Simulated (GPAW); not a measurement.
# Au chain with one H atom in line: one junction, four ways to compute it

The conductance of an Au chain with one H atom in line at zero bias, for electrons of each energy, on one geometry (GPAW), by PBE and DZP basis; PBE and SZP basis; PBE and SZ basis; LDA and DZP basis. SZ, SZP and DZP are atomic-orbital bases of growing size. The atoms stand where they were built, without relaxation. Spin–orbit coupling is left out. Both spins are treated alike.

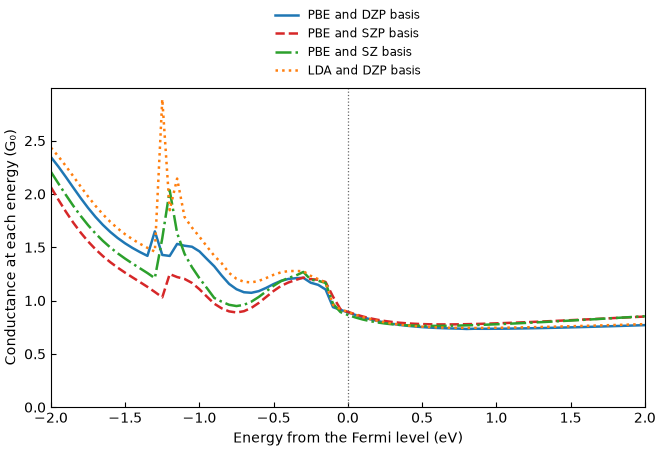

| run | conductance at the Fermi level (G₀ = 2e²/h) |
| --- | --- |
| PBE and DZP basis | 0.889 |
| PBE and SZP basis | 0.894 |
| PBE and SZ basis | 0.865 |
| LDA and DZP basis | 0.893 |

At the Fermi level the conductances lie within 4 % of each other. The largest difference from the first one anywhere in the window is 1.5 G₀. Peaks and dips narrower than the step between energies can be missed or misdrawn.

Measured cost of this study's runs, whether or not they are used above (GPAW, transmission, HAu10, 11 atoms, k-mesh 1×1×3, transverse mesh 1×1), all on 1 thread of Arm Neoverse V2, shared host:

| level | basis | wall time |
| --- | --- | --- |
| PBE, LCAO | dzp | 26 s |
| PBE, LCAO | szp(dzp) | 23 s |
| PBE, LCAO | sz(dzp) | 20 s |
| LDA, LCAO | dzp | 20 s |
